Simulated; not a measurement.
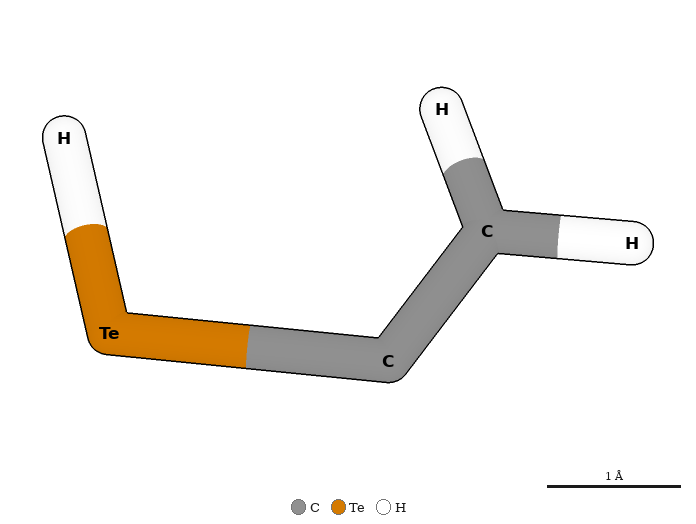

The picture shows a molecular structure as a stick model.

The species has charge −1 and is a spin singlet. The geometry was computed by an optimisation with PBE0-D4/def2-TZVPD. No frequency run is at hand to confirm it as a minimum.

Description:

It has 6 atoms: 2 carbon, 3 hydrogen and 1 tellurium (C₂H₃Te⁻). The point group is Cs. All atoms lie on one plane. Coordination: 1 C bent; 1 C trigonal planar; 1 Te bent.

The PBE0-D4/def2-TZVPD run behind this (6 atoms in its input) took 29 s of wall time on 2 threads of Arm Neoverse V1. The host was shared with other jobs. The program was a development build.
